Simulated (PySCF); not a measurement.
**NMR shielding calculation of C$_{4}$H$_{2}$F$_{5}$N**

- system: C$_{4}$H$_{2}$F$_{5}$N, SMILES FC(F)(F)C(F)(F)C1=NC1
- method: GIAO BP86/pcseg-1 NMR shielding, non-relativistic, gas phase (PySCF 2.14.0)

The geometry comes from this level: GFN2-xTB. It belongs to a series of runs on one base structure; here: BP86/pcseg-1; grid level 4; guess vsap. Figures and captions count atoms from 1; the log counts them from 0 in places.

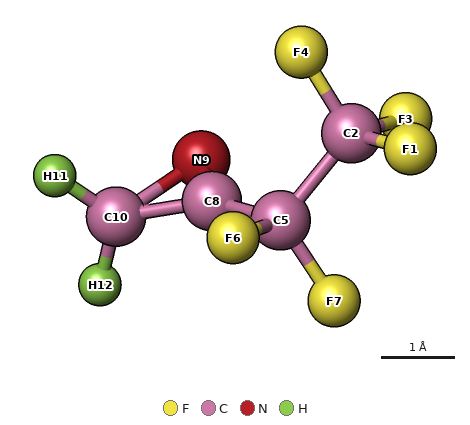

Fig. 1: The structure as given in the input (ball-and-stick view, seen at a tilt; atoms are numbered from 1 in the order of the input). Bond lengths as drawn: C–C 1.45 to 1.56 Å, C–F 1.33 to 1.35 Å, C–H 1.08 Å and C–N 1.25 to 1.50 Å.

### The input
```
{"job": {"kind": "nmr", "xc": "BP86", "basis": "pcseg-1", "pop": true, "grid": 4, "scf": {"guess": "vsap"}}, "charge": 0, "multiplicity": 1}
F      2.837382    -0.523036     0.147234
C      1.730622     0.208903     0.188034
F      1.903552     1.264842    -0.599259
F      1.572069     0.644971     1.438233
C      0.484489    -0.612926    -0.257910
F      0.417006    -1.734329     0.496873
F      0.677074    -1.022341    -1.534241
C     -0.755183     0.181213    -0.148240
N     -1.241381     1.330991    -0.233703
C     -2.190590     0.207567     0.084269
H     -2.569144     0.154265     1.094485
H     -2.864697    -0.100806    -0.701802
```

The first line tells a small driver script what to run in PySCF; the rest is the geometry in Å.

Run on 1 CPU thread, shared host.

Command:
```bash
OMP_NUM_THREADS=1 python <driver script> task.json out
```

### Log
```
final grid: 317904 points
cycle   1  E = -706.0225448080  dE =  6.337e-01  |g| = 2.340e+00  |ddm| = 3.992e+00
cycle   2  E = -698.1997707179  dE =  7.823e+00  |g| = 6.416e+00  |ddm| = 7.723e+00
cycle   3  E = -707.1507883841  dE = -8.951e+00  |g| = 9.528e-01  |ddm| = 6.453e+00
cycle   4  E = -707.1891571265  dE = -3.837e-02  |g| = 8.739e-01  |ddm| = 1.616e+00
cycle   5  E = -707.3611517162  dE = -1.720e-01  |g| = 2.876e-01  |ddm| = 9.685e-01
cycle   6  E = -707.3768542675  dE = -1.570e-02  |g| = 4.245e-02  |ddm| = 2.398e-01
cycle   7  E = -707.3771386236  dE = -2.844e-04  |g| = 2.174e-02  |ddm| = 5.427e-02
cycle   8  E = -707.3772348421  dE = -9.622e-05  |g| = 5.751e-03  |ddm| = 2.729e-02
cycle   9  E = -707.3772414226  dE = -6.581e-06  |g| = 1.943e-03  |ddm| = 5.765e-03
cycle  10  E = -707.3772422126  dE = -7.900e-07  |g| = 5.623e-04  |ddm| = 1.993e-03
cycle  11  E = -707.3772422590  dE = -4.643e-08  |g| = 3.052e-04  |ddm| = 7.091e-04
cycle  12  E = -707.3772422791  dE = -2.007e-08  |g| = 3.910e-05  |ddm| = 2.893e-04
cycle  13  E = -707.3772422792  dE = -1.066e-10  |g| = 3.003e-05  |ddm| = 6.561e-05
converged SCF energy = -707.3772422792

GIAO shielding tensors (ppm)
atom      isotropic    diamagn.    paramagn.     s11        s22        s33       span
  0 F      266.337     469.107    -202.770    200.590    260.563    337.859    137.269
  1 C       57.354     244.627    -187.273     44.206     61.107     66.749     22.543
  2 F      261.630     473.311    -211.682    195.521    259.159    330.209    134.688
  3 F      261.448     474.216    -212.769    193.043    256.781    334.519    141.475
  4 C       64.110     237.207    -173.096     36.767     68.984     86.580     49.813
  5 F      301.435     472.954    -171.519    219.020    338.220    347.066    128.046
  6 F      290.006     471.078    -181.072    197.992    327.293    344.733    146.741
  7 C       18.298     257.930    -239.632   -144.199     57.044    142.049    286.248
  8 N      -63.052     327.328    -390.381   -373.685   -104.718    289.246    662.931
  9 C      167.764     252.780     -85.016    110.151    159.505    233.636    123.485
 10 H       30.212      29.899       0.313     25.562     27.689     37.386     11.824
 11 H       30.126      29.526       0.601     25.497     27.306     37.576     12.080
```

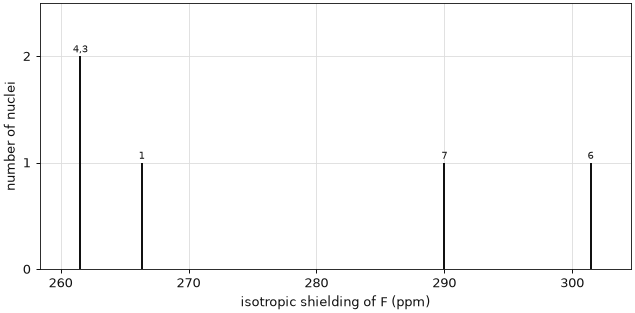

Fig. 2: Isotropic shieldings of the fluorine nuclei in this fixed geometry, labelled by atom number; shielding grows to the right, so chemical shift grows to the left. The least shielded is F4 (261.4 ppm), the most shielded F6 (301.4 ppm).

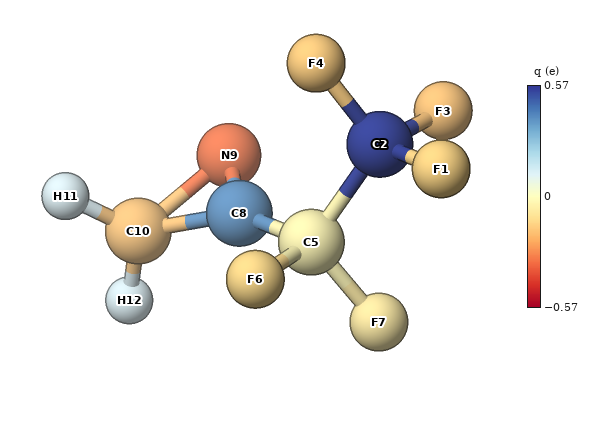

Fig. 3: ESP-fitted charges, as the colour of each atom (ball-and-stick view, seen at a tilt; atoms are numbered from 1 in the order of the input). By element: F −0.17 to −0.07, C −0.18 to +0.54, N −0.33 and H +0.12 e.

### Key numbers

```csv
quantity,value
outcome,converged
total energy,−707.377242 hartree
HOMO,−7.35 eV
LUMO,−3.02 eV
dipole moment,1.78 D
"isotropic shielding, F",261.4 to 301.4 ppm
"isotropic shielding, C",18.3 to 167.8 ppm
"isotropic shielding, N",−63.1 ppm
"isotropic shielding, H",30.1 to 30.2 ppm
wall time,46 s
peak memory,0.69 GiB
```

### Remarks

Settings chosen away from the usual ones: BP86/pcseg-1; grid level 4; guess vsap.

Hardware: one thread of AMD EPYC 7B13. The machine was shared with other jobs.
